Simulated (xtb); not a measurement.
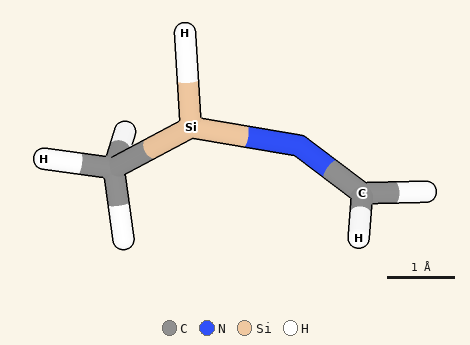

The input geometry (stick view, seen at a tilt). Bond lengths as drawn: C–H 1.08 to 1.09 Å, C–N 1.25 Å, C–Si 1.89 Å, H–Si 1.45 Å and N–Si 1.72 Å.

# Geometry relaxation of C2H6NSi (part 1 of 4)

C2H6NSi, multiplicity 2, computed with GFN0-xTB (xtb 6.7.1 later snapshot).

## The program's output
```
* xtb version 6.7.1
   ID    Z sym.   atoms
    1    6 c      1, 4
    2    7 n      2
    3   14 si     3
    4    1 h      5-10

           -------------------------------------------------
          |                Calculation Setup                |
           -------------------------------------------------

          program call               : xtb coord -o --gfn 0 --uhf 1
          coordinate file            : coord
          omp threads                :                     1

           -------------------------------------------------
          |                 G F N 0 - x T B                 |
           -------------------------------------------------

      * Hamiltonian:
        H0-scaling (s, p, d)           2.000000    2.486800    2.270000
        zeta-weighting                 1.000000
      * Dispersion:
        s8                             2.850000
        a1                             0.800000
        a2                             4.600000
        s9                             0.000000
      * Repulsion:
        kExp                           1.500000
        rExp                           1.000000
      * Coulomb:
        alpha                          0.000000
        third order                    atomic
        anisotropic                    false
      * Polar bond correction:
        rad-shift                      0.053700
        strength                      -0.012900
        en-exp                         3.484700
        en-scale                       0.509700

          ...................................................
          :                      SETUP                      :
          :.................................................:
          :  # basis functions                  34          :
          :  # atomic orbitals                  33          :
          :  # shells                           21          :
          :  # electrons                        23          :
          :  electronic temp.          300.0000000     K    :
          :  accuracy                    1.0000000          :
          :  -> integral cutoff          0.2500000E+02      :
          :  -> integral neglect         0.1000000E-07      :
          ...................................................
  Checking positiv definite overlap ...  done.

         #    Occupation            Energy/Eh            Energy/eV
      -------------------------------------------------------------
         1        2.0000           -0.6984987             -19.0071
       ...           ...                  ...                  ...
         6        2.0000           -0.5275686             -14.3559
         7        2.0000           -0.5272492             -14.3472
         8        2.0000           -0.5033031             -13.6956
         9        2.0000           -0.4941822             -13.4474
        10        2.0000           -0.4503412             -12.2544
        11        2.0000           -0.4282335             -11.6528
        12        1.0000           -0.3211878              -8.7400 (HOMO)
        13        0.0000           -0.2942749              -8.0076 (LUMO)
        14                         -0.2084858              -5.6732
        15                         -0.1924488              -5.2368
        16                         -0.1655653              -4.5053
        17                         -0.1381133              -3.7583
       ...                                ...                  ...
        33                          0.8464445              23.0329
      -------------------------------------------------------------
                  HL-Gap            0.0269129 Eh            0.7323 eV
             Fermi-level            0.0000000 Eh            0.0000 eV

 EHT (total)                   0 d,  0 h,  0 min,  0.002 sec
 EHT setup                      ...        0 min,  0.000 sec (  2.222%)
 Coordination number            ...        0 min,  0.000 sec (  1.079%)
 EEQ model density              ...        0 min,  0.000 sec (  1.375%)
 D4 Dispersion                  ...        0 min,  0.000 sec (  4.696%)
 Integral evaluation            ...        0 min,  0.000 sec ( 24.980%)
 Cholesky factorization         ...        0 min,  0.000 sec (  2.104%)
 Zeroth order Hamiltonian       ...        0 min,  0.000 sec ( 15.072%)
 Gradient calculation           ...        0 min,  0.001 sec ( 43.817%)

         :::::::::::::::::::::::::::::::::::::::::::::::::::::
         ::                     SUMMARY                     ::
         :::::::::::::::::::::::::::::::::::::::::::::::::::::
         :: total energy             -12.237715285270 Eh    ::
         :: gradient norm              0.031254164995 Eh/a0 ::
         :: HOMO-LUMO gap              0.732338241792 eV    ::
         ::.................................................::
         :: H0 energy                -12.289985938358 Eh    ::
         :: repulsion energy           0.185359294883 Eh    ::
         :: electrostat energy        -0.120444710129 Eh    ::
         :: -> Gsolv                   0.000000000000 Eh    ::
         ::    -> Gsasa                0.000000000000 Eh    ::
         ::    -> Gshift               0.000000000000 Eh    ::
         :: dispersion energy         -0.002307392958 Eh    ::
         :: short-range corr.         -0.010336538708 Eh    ::
         :: add. restraining           0.000000000000 Eh    ::
         :: total charge              -0.000000000000 e     ::
         :::::::::::::::::::::::::::::::::::::::::::::::::::::

      -----------------------------------------------------------
     |                   =====================                   |
     |                        A N C O P T                        |
     |                   =====================                   |
     |               Approximate Normal Coordinate               |
     |                Rational Function Optimizer                |
      -----------------------------------------------------------

          ...................................................
          :                      SETUP                      :
          :.................................................:
          :   optimization level            normal          :
          :   max. optcycles                   200          :
          :   ANC micro-cycles                  20          :
          :   degrees of freedom                24          :
          :.................................................:
          :   RF solver                   davidson          :
          :   write xtbopt.log                true          :
          :   linear?                        false          :
          :   energy convergence         0.5000000E-05 Eh   :
          :   grad. convergence          0.1000000E-02 Eh/α :
          :   maximum RF displ.          1.0000000          :
          :   Hlow (freq-cutoff)         0.1000000E-01      :
          :   Hmax (freq-cutoff)         5.0000000          :
          :   S6 in model hess.         20.0000000          :
          ...................................................

generating ANC from exact Hessian ...
Using Lindh-Hessian (1995)
 Shifting diagonal of input Hessian by    6.6546816248191590E-003
 Lowest  eigenvalues of input Hessian
    0.000000    0.000000    0.000000    0.000000    0.000000    0.000000
    0.010000    0.011732    0.012741    0.019957    0.025868    0.037930
    0.042693    0.050348    0.064758    0.114241    0.129009    0.131391
 Highest eigenvalues
    0.929076    1.056837    1.089237    1.098219    1.383068    2.176843

........................................................................
.............................. CYCLE    1 ..............................
........................................................................
     Diagonalization            ...        0 min,  0.000 sec
 * total energy  :   -12.2377153 Eh     change        0.0000000E+00 Eh
   gradient norm :     0.0312542 Eh/α   predicted     0.0000000E+00 (   0.00%)
   displ. norm   :     0.2009188 α      lambda       -0.2550881E-02
   maximum displ.:     0.1528015 α      in ANC's #4, #9, #3, ...

........................................................................
.............................. CYCLE    2 ..............................
........................................................................
     Diagonalization            ...        0 min,  0.000 sec
 * total energy  :   -12.2393015 Eh     change       -0.1586219E-02 Eh
   gradient norm :     0.0105731 Eh/α   predicted    -0.1326930E-02 ( -16.35%)
   displ. norm   :     0.0897281 α      lambda       -0.3539335E-03
   maximum displ.:     0.0467249 α      in ANC's #4, #2, #5, ...

........................................................................
.............................. CYCLE    3 ..............................
........................................................................
     Diagonalization            ...        0 min,  0.000 sec
 * total energy  :   -12.2395027 Eh     change       -0.2011822E-03 Eh
   gradient norm :     0.0047293 Eh/α   predicted    -0.1783923E-03 ( -11.33%)
   displ. norm   :     0.0631613 α      lambda       -0.8868776E-04
   maximum displ.:     0.0410381 α      in ANC's #3, #2, #4, ...

........................................................................
.............................. CYCLE    4 ..............................
........................................................................
     Diagonalization            ...        0 min,  0.000 sec
 * total energy  :   -12.2395270 Eh     change       -0.2427588E-04 Eh
   gradient norm :     0.0041834 Eh/α   predicted    -0.4452012E-04 (  83.39%)
   displ. norm   :     0.0494579 α      lambda       -0.6869402E-04
   maximum displ.:     0.0325114 α      in ANC's #2, #5, #3, ...

........................................................................
.............................. CYCLE    5 ..............................
........................................................................
     Diagonalization            ...        0 min,  0.000 sec
 * total energy  :   -12.2395696 Eh     change       -0.4260204E-04 Eh
   gradient norm :     0.0020207 Eh/α   predicted    -0.3443111E-04 ( -19.18%)
   displ. norm   :     0.0497359 α      lambda       -0.2385007E-04
   maximum displ.:     0.0360938 α      in ANC's #2, #1, #3, ...

........................................................................
.............................. CYCLE    6 ..............................
........................................................................
     Diagonalization            ...        0 min,  0.000 sec
 * total energy  :   -12.2395885 Eh     change       -0.1890446E-04 Eh
   gradient norm :     0.0012328 Eh/α   predicted    -0.1195317E-04 ( -36.77%)
   displ. norm   :     0.1367198 α      lambda       -0.3154751E-04
   maximum displ.:     0.0927074 α      in ANC's #2, #1, #3, ...

........................................................................
.............................. CYCLE    7 ..............................
........................................................................
     Diagonalization            ...        0 min,  0.000 sec
 * total energy  :   -12.2396232 Eh     change       -0.3473585E-04 Eh
   gradient norm :     0.0032779 Eh/α   predicted    -0.1590580E-04 ( -54.21%)
   displ. norm   :     0.1208016 α      lambda       -0.3847658E-04
   maximum displ.:     0.0799027 α      in ANC's #1, #2, #3, ...

........................................................................
.............................. CYCLE    8 ..............................
........................................................................
     Diagonalization            ...        0 min,  0.000 sec
 * total energy  :   -12.2396593 Eh     change       -0.3605175E-04 Eh
   gradient norm :     0.0042226 Eh/α   predicted    -0.1951910E-04 ( -45.86%)
   displ. norm   :     0.2963281 α      lambda       -0.1107034E-03
   maximum displ.:     0.2003765 α      in ANC's #1, #2, #4, ...

........................................................................
.............................. CYCLE    9 ..............................
........................................................................
     Diagonalization            ...        0 min,  0.000 sec
 * total energy  :   -12.2397405 Eh     change       -0.8127585E-04 Eh
   gradient norm :     0.0072617 Eh/α   predicted    -0.6021115E-04 ( -25.92%)
   displ. norm   :     0.2119229 α      lambda       -0.1111974E-03
   maximum displ.:     0.1458811 α      in ANC's #1, #2, #4, ...

........................................................................
.............................. CYCLE   10 ..............................
........................................................................
     Diagonalization            ...        0 min,  0.000 sec
 * total energy  :   -12.2398319 Eh     change       -0.9132555E-04 Eh
   gradient norm :     0.0090964 Eh/α   predicted    -0.5809593E-04 ( -36.39%)
   displ. norm   :     0.4047190 α      lambda       -0.4071134E-03
   maximum displ.:     0.2824800 α      in ANC's #1, #2, #4, ...

........................................................................
.............................. CYCLE   11 ..............................
........................................................................
     Diagonalization            ...        0 min,  0.000 sec
 * total energy  :   -12.2401586 Eh     change       -0.3267547E-03 Eh
   gradient norm :     0.0126570 Eh/α   predicted    -0.2368999E-03 ( -27.50%)
   displ. norm   :     0.6163590 α      lambda       -0.7555570E-03
   maximum displ.:     0.4683270 α      in ANC's #1, #2, #4, ...

........................................................................
.............................. CYCLE   12 ..............................
........................................................................
     Diagonalization            ...        0 min,  0.000 sec
 * total energy  :   -12.2408855 Eh     change       -0.7268549E-03 Eh
   gradient norm :     0.0225064 Eh/α   predicted    -0.5212904E-03 ( -28.28%)
   displ. norm   :     0.7064466 α      lambda       -0.1978448E-02
   maximum displ.:     0.5710409 α      in ANC's #1, #2, #3, ...

........................................................................
.............................. CYCLE   13 ..............................
........................................................................
     Diagonalization            ...        0 min,  0.000 sec
 * total energy  :   -12.2421948 Eh     change       -0.1309326E-02 Eh
   gradient norm :     0.0363484 Eh/α   predicted    -0.1482907E-02 (  13.26%)
   displ. norm   :     0.4597316 α      lambda       -0.5495115E-02
   maximum displ.:     0.2409399 α      in ANC's #2, #3, #16, ...
```

Timing: the xtb run behind this (10 atoms in its input) needed 0.07 s of wall time on one thread of Arm Neoverse V1. Command: `xtb coord -o --gfn 0 --uhf 1 > out.txt`. The host was shared with other jobs.
